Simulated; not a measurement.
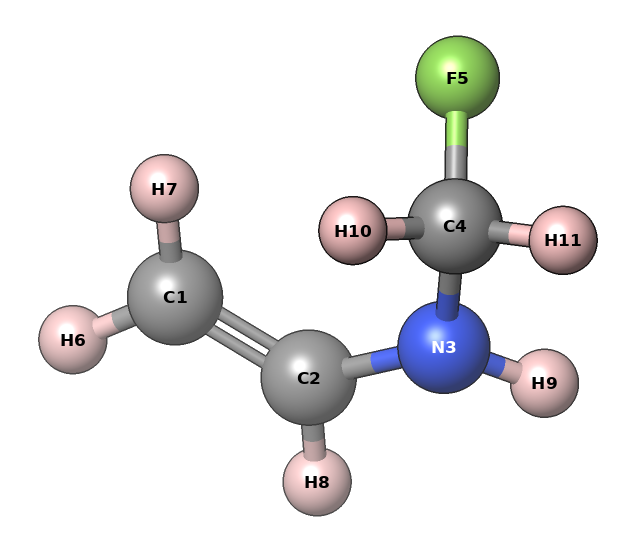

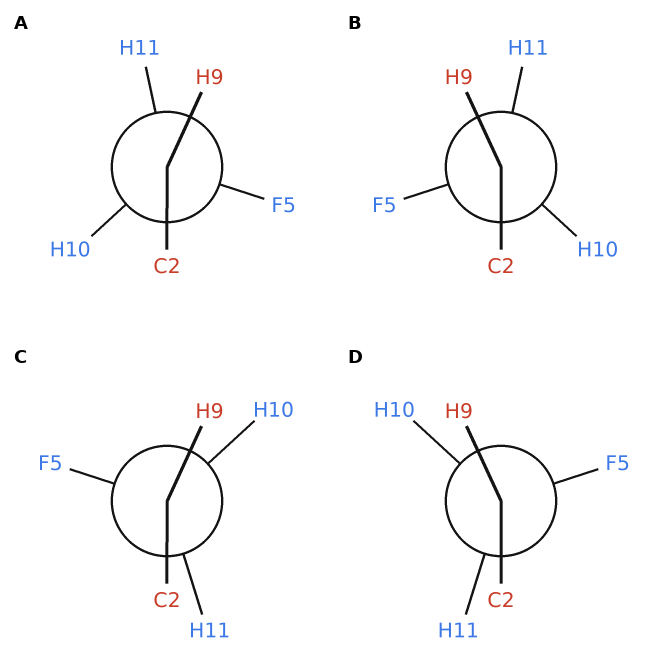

Distant atoms are faded towards the background colour. Bonds that would overlap in a projection are set slightly apart. The computed structure is the end point of a PBE-D4/def2-SVP optimisation. No frequency run is at hand to confirm it as a minimum.

Q: Which Newman projection shows the view along N3–C4, with N3 in front?

A: A. The torsion angle C2–N3–C4–F5 is −72°, synclinal (gauche).

The calculation behind this (11 atoms in its input) took 19 s of wall time on 4 threads of Arm Neoverse V2. The host was shared with other jobs. The program was a development build.
